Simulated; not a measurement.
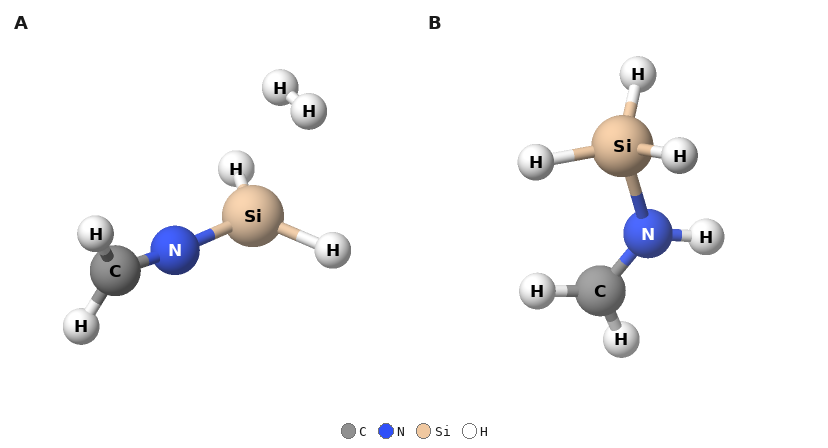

2 stationary structures of one formula. State: charge +1, singlet. Geometries: PBE0-D4/def2-TZVP. Electronic energies: RHF-CCSD(T) (frozen core)/def2-TZVPP, without zero-point energy. No frequency run is at hand to confirm each as a minimum. Each is one conformer, not always the lowest.

Rank them by energy, lowest first.

B is lowest; A lies 2.005 eV above it.

Give E(B) − E(A) in eV at these levels too: PBE0-D4/def2-TZVPP; RHF-CCSD(T) (frozen core)/def2-TZVPP; PBE0-D4/def2-TZVP; r2SCAN-D4/def2-TZVPP; ωB97M-V/def2-TZVPP; PBE-D4/def2-TZVPP; B3LYP-D4/def2-TZVPP.

```json
{"level": "PBE0-D4/def2-TZVPP", "E(B) − E(A) (eV)": "−1.925"}
{"level": "RHF-CCSD(T) (frozen core)/def2-TZVPP", "E(B) − E(A) (eV)": "−2.005"}
{"level": "PBE0-D4/def2-TZVP", "E(B) − E(A) (eV)": "−1.910"}
{"level": "r2SCAN-D4/def2-TZVPP", "E(B) − E(A) (eV)": "−1.845"}
{"level": "ωB97M-V/def2-TZVPP", "E(B) − E(A) (eV)": "−1.905"}
{"level": "PBE-D4/def2-TZVPP", "E(B) − E(A) (eV)": "−1.743"}
{"level": "B3LYP-D4/def2-TZVPP", "E(B) − E(A) (eV)": "−1.803"}
```

Timing: 14 timed runs behind this (inputs of 9 atoms) needed 2.2 to 33 s of wall time each (median 4.5 s), on 2 threads of Intel Xeon Platinum 8259CL. The hosts were shared with other jobs. The program was a development build.
